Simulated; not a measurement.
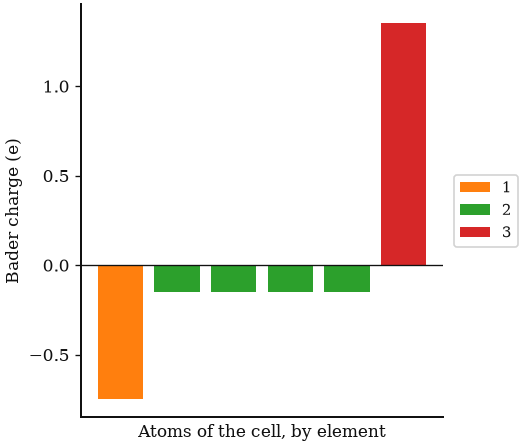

Bader charges of the atoms (positive: electrons lost).

The material is ScAl₄As, space group F-43m (No. 216), 6 atoms in the cell.

Computed with an electronic-structure code: DFT PBE, scalar-relativistic, plane waves, PAW, no spin polarisation, 8×8×8 k mesh, 420 eV cutoff, Gaussian smearing of 0.1 eV.

### Which number is which element?

1 is As; 2 is Al; 3 is Sc. The Bader charges are Sc +1.35 e, Al −0.15 e and As −0.74 e.

The structure is an invented one, so it need not be a known or stable phase.

Cost: the PBE single point behind this (6 atoms in its input) took 2 min (wall time) on one thread of Intel Xeon at 2.5 GHz (Skylake/Cascade Lake), with a peak memory of 0.5 GiB. The host was shared, and the program was a development build.
